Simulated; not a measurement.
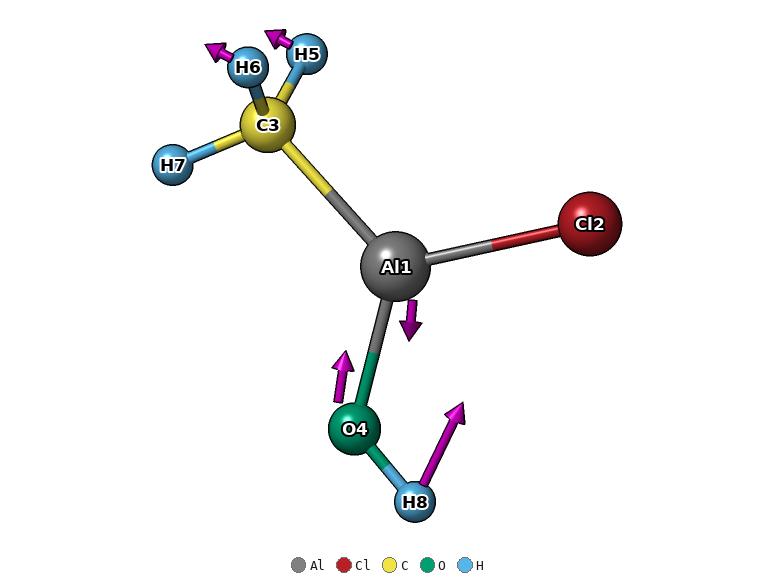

The arrows show one normal mode. Harmonic vibrations computed with RKS PBE0-D4/def2-TZVP at a stationary point of the same level.

Q: At what wavenumber does it lie?

A: 891 cm⁻¹; it is mode 11 of 18 counted from the lowest.

Time and hardware: the PBE0-D4/def2-TZVP vibrational analysis behind this (8 atoms in its input) took 63 s on 4 threads of Arm Neoverse V1. The host was shared, so the time is rough. The program was a development build.
